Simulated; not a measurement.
C2H9BSSi: several calculations on one system

## 1. Relaxation

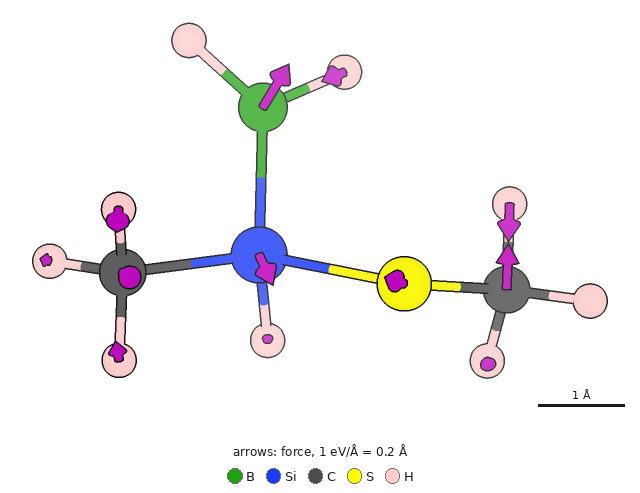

Starting geometry of C$_{2}$H$_{9}$BSSi with the computed forces as purple arrows. A ball-and-stick model, seen at a tilt.

The run was meant to prepare an end point of a later path (torsion) calculation, from a guessed geometry; whether the relaxed structure still is that end point isn't judged here.

Method: RKS PBE0-D4/STO-3G.

Input
```yaml
crystal:
  periodic: [false, false, false]
  atoms:
    - { symbol: B, position_ang: [-1.742, 0.5026, 0.0205] }
    - { symbol: Si, position_ang: [-0.1696, -0.5145, 0.0819] }
    - { symbol: C, position_ang: [-0.3252, -1.7316, 1.4746] }
    - { symbol: S, position_ang: [1.6063, 0.7822, 0.4084] }
    - { symbol: C, position_ang: [1.5282, 1.4503, -1.2911] }
    - { symbol: H, position_ang: [-1.9167, 1.3952, -0.8211] }
    - { symbol: H, position_ang: [-2.6272, 0.36, 0.7955] }
    - { symbol: H, position_ang: [0.0402, -1.2302, -1.186] }
    - { symbol: H, position_ang: [-0.4162, -1.1683, 2.4868] }
    - { symbol: H, position_ang: [-1.1625, -2.397, 1.3468] }
    - { symbol: H, position_ang: [0.6236, -2.3417, 1.5533] }
    - { symbol: H, position_ang: [1.6816, 0.6548, -2.0026] }
    - { symbol: H, position_ang: [0.5262, 2.0217, -1.4835] }
    - { symbol: H, position_ang: [2.3401, 2.1872, -1.3546] }
basis:
  gaussian: { orbitals: STO-3G }
hamiltonian:
  xc: pbe0
  dispersion: d4
relax:
  f_tol: 0.015
  max_steps: 40
output:
  orbitals: {}
```

Run as
```bash
dft run input.yaml --threads 1 --pin off --max-ram 2048MiB --backend cpu --events-out ev --progress --plain --runs-dir out
```

### What follows when this structure is relaxed?

It isn't relaxed: the largest force vector, on B1, is 3.52 eV/Å. The final displacements have little in common with the starting forces (cosine between the two patterns 0.10). H7 moves most after the best rigid fit: 1.23 Å. By element the largest moves are H 1.23 Å, S 0.98 Å, B 0.66 Å, Si 0.47 Å, C 0.23 Å. Near-neighbour distances that change, for instance: B1–S4 3.382 → 1.977 Å, B1–H6 1.239 → 1.163 Å, C5–H13 1.169 → 1.097 Å, C3–H9 1.162 → 1.094 Å. Bond angles that change, for instance: B1–Si2–S4 111.0° → 56.4°, B1–Si2–C3 108.1° → 126.4°, B1–Si2–H8 110.8° → 123.9°. Among other motions, torsion angles change about S4–C5 by about 25°, Si2–S4 by about 25°. After 27 accepted moves (29 points after the start) the energy has fallen by 1.611 eV. Largest force component: 2.6 eV/Å at the start, 0.01 eV/Å at the end. The line search rejected the trial steps at points 10, 18 of the run, counted from 0. Cost: 43 s on 1 thread of AMD EPYC 9R45 96-Core Processor (Zen 5), with other jobs on the host, peak memory 0.17 GiB.

Limits of the set-up: STO-3G is a minimal basis, so the numbers are rough.

## 2. Relaxation

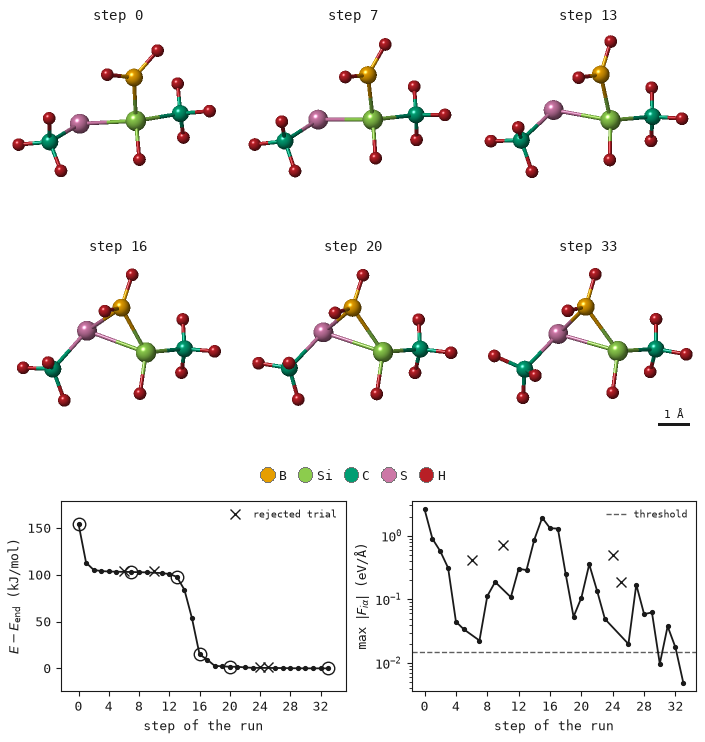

Frames of a relaxation of C₂H₉BSSi, marked on the history of the run. The picture is a ball-and-stick view, seen from a free direction.

The run was meant to prepare an end point of a later path (torsion) calculation, from a guessed geometry; whether the relaxed structure still is that end point isn't judged here.

The calculation used RKS PBE0-D4/STO-3G.

Input
```yaml
crystal:
  periodic: [false, false, false]
  atoms:
    - { symbol: B, position_ang: [-1.742, 0.5026, 0.0205] }
    - { symbol: Si, position_ang: [-0.1696, -0.5145, 0.0819] }
    - { symbol: C, position_ang: [-0.3252, -1.7316, 1.4746] }
    - { symbol: S, position_ang: [1.6063, 0.7822, 0.4084] }
    - { symbol: C, position_ang: [1.5282, 1.4503, -1.2911] }
    - { symbol: H, position_ang: [-1.9167, 1.3952, -0.8211] }
    - { symbol: H, position_ang: [-2.6272, 0.36, 0.7955] }
    - { symbol: H, position_ang: [0.0402, -1.2302, -1.186] }
    - { symbol: H, position_ang: [-1.27055, -2.39011, 1.32359] }
    - { symbol: H, position_ang: [0.54677, -2.35614, 1.57348] }
    - { symbol: H, position_ang: [-0.49557, -1.17764, 2.44555] }
    - { symbol: H, position_ang: [1.6816, 0.6548, -2.0026] }
    - { symbol: H, position_ang: [0.5262, 2.0217, -1.4835] }
    - { symbol: H, position_ang: [2.3401, 2.1872, -1.3546] }
basis:
  gaussian: { orbitals: STO-3G }
hamiltonian:
  xc: pbe0
  dispersion: d4
relax:
  f_tol: 0.015
  max_steps: 40
output:
  orbitals: {}
```

Command:
```bash
dft run input.yaml --threads 1 --pin off --max-ram 2048MiB --backend cpu --events-out ev --progress --plain --runs-dir out
```

Question: What happens along the run?

Answer: The atom that moves furthest after the best rigid fit is H7 (1.22 Å). By element the largest moves are H 1.22 Å, S 0.99 Å, B 0.66 Å, Si 0.50 Å, C 0.23 Å. Among the contacts that change: B1–S4 3.382 → 1.977 Å, B1–H6 1.239 → 1.163 Å, C5–H13 1.169 → 1.097 Å, C3–H9 1.162 → 1.095 Å. Bond angles that change, for instance: B1–Si2–S4 111.0° → 56.4°, B1–Si2–C3 108.1° → 126.4°, B1–Si2–H8 110.8° → 123.9°. Among other motions, torsion angles change about S4–C5 by about 25°, Si2–S4 by about 25°. Over 29 accepted moves (33 points after the start) the energy falls by 154.5 kJ/mol. The largest force component goes from 2.6 to 0.0049 eV/Å. The line search rejected the trial steps at points 6, 10, 24, 25 of the run, counted from 0. The forces were under the threshold at step 30 (counted from 0), but the run went on from there. From step 0 to 7: H7 moves most (0.32 Å), energy −51.5 kJ/mol. From step 7 to 13: S and H atoms move most (0.39 Å), energy −5.15 kJ/mol. From step 13 to 16: S4 moves most (0.56 Å), energy −83.0 kJ/mol. From step 16 to 20: H14 moves most (0.21 Å), energy −13.2 kJ/mol. From step 20 to 33: H13 moves most (0.55 Å), energy −1.73 kJ/mol.

Limits of the set-up: STO-3G is a minimal basis, so the numbers are rough.

## 3. Path

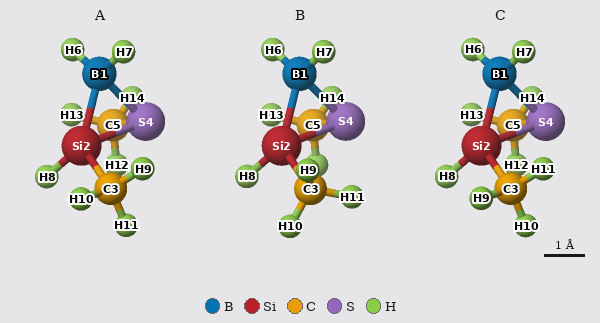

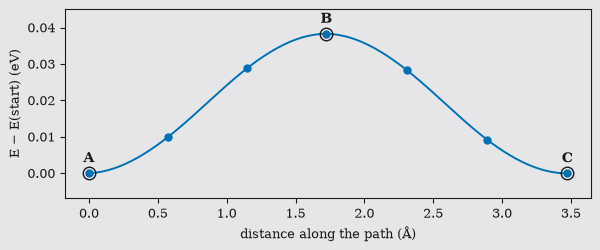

A nudged-elastic-band calculation for C2H9BSSi. Images are numbered from 0 (start) to 6 (end). Frames A to C are images 0, 3, 6. Style: ball-and-stick. Shown from a free direction.

Method: RKS PBE0-D4/STO-3G. Settings: 5 movable images; climbing image; force threshold 0.05 eV/Å; iteration limit 60; starting path by image-dependent pair potential.

Describe the mechanism and the energy profile.

Answer. The two ends have the same energy, and the highest point, image 3, lies 0.038 eV above the start. The motion is a rotation about the Si2–C3 bond by about 120°. No bond forms or breaks between the ends. The band converged in 3 iterations. The largest component of the band force went from 0.54 to 0.039 eV/Å. The climbing image converged on the top of the path. Its vibrational analysis gives one imaginary mode (117i cm⁻¹), as a transition state must have.

Limits of the set-up: STO-3G is a minimal basis, so the numbers are rough.
